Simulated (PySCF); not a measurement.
# C$_{3}$H$_{7}$FSi$_{2}$: what the fields show

```tsv
atom	x (Å)	y (Å)	z (Å)
C	2.8793	0.4827	0.5693
C	1.9793	-0.0314	-0.0399
Si	0.6007	-0.8200	-0.9926
C	-0.9572	0.2580	-0.7636
Si	-1.6125	0.3530	1.0067
F	-1.8872	-1.1608	1.4946
H	3.6684	0.9304	1.1031
H	0.9840	-0.8332	-2.4131
H	0.3865	-2.1822	-0.4969
H	-1.7425	-0.1328	-1.4128
H	-0.7449	1.2664	-1.1189
H	-0.6382	0.8777	1.9506
H	-2.9201	0.9926	1.0957
```

Geometry: GFN2-xTB.

The calculation used PBE0/pcSseg-1, SCF density, gas phase, non-relativistic (PySCF 2.14.0).

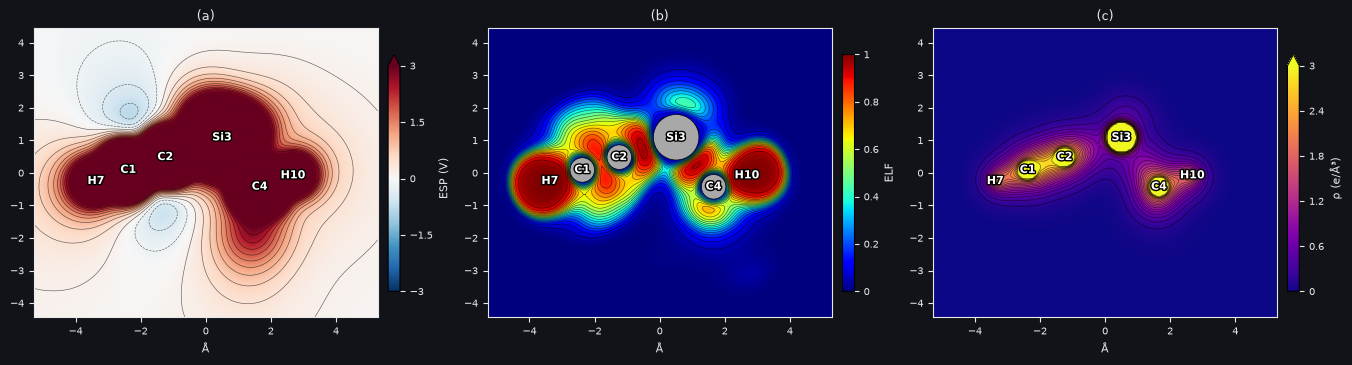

Figure 1. (a) molecular electrostatic potential; (b) electron localisation function; (c) total electron density on the plane of atoms C2, Si3 and C4. Grey discs cover the atomic cores in the ELF map.

> Interpret the plot.

- The section cuts through C, Si and H sites.
- C–C (1.20 Å): the density is about 2.8 e/Å³ at the midpoint; the ELF peaks at about 0.85 between the atoms (a multiple bond).
- C–Si (1.85 Å): the density is about 0.92 e/Å³ at the midpoint; the ELF peaks at about 0.95 between the atoms: localised, covalent bonding.
- C–H (1.05 Å): ρ at the midpoint is about 2.1 e/Å³; the ELF climbs to about 1 towards the hydrogen, as it does in any bond to H; an ordinary covalent bond to hydrogen.
- C–Si (1.91 Å): the density is about 0.88 e/Å³ at the midpoint; the ELF peaks at about 0.95 between the atoms, as expected for a shared electron pair.
- In this plane, outside the dense part of the molecule, the potential is most negative (−0.8 V) near C2.

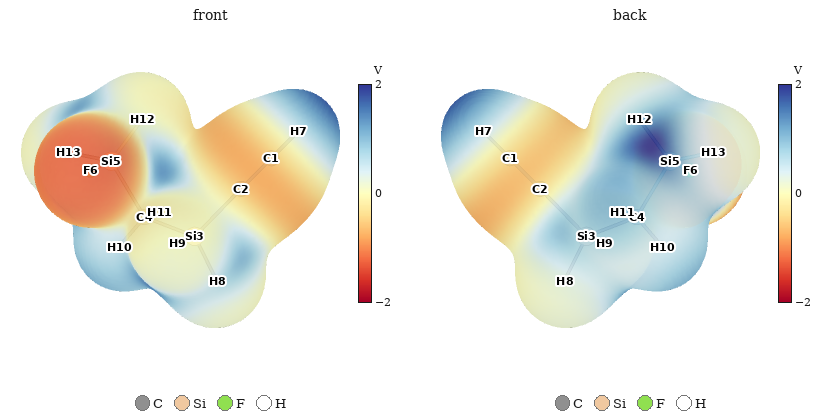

Figure 2. The molecular electrostatic potential painted on the density surface at 0.002 e/bohr³, seen from the front and from behind; red is negative and blue positive.

> Which sites attract a positive test charge, and which a negative one?

A positive charge is drawn to the negative regions and a negative charge to the positive ones. The most negative region (about −1.2 V) lies over F6, the most positive (about +1.8 V) over Si5.

> How polar is the molecule by this calculation?

Its dipole moment is 2.02 D.

Time and hardware: the PBE0/pcSseg-1 NMR shielding run behind this (13 atoms in its input) took 36 s of wall time on one thread of Arm Neoverse N1, with a peak memory of 0.71 GiB. The host was shared, so the time is rough.
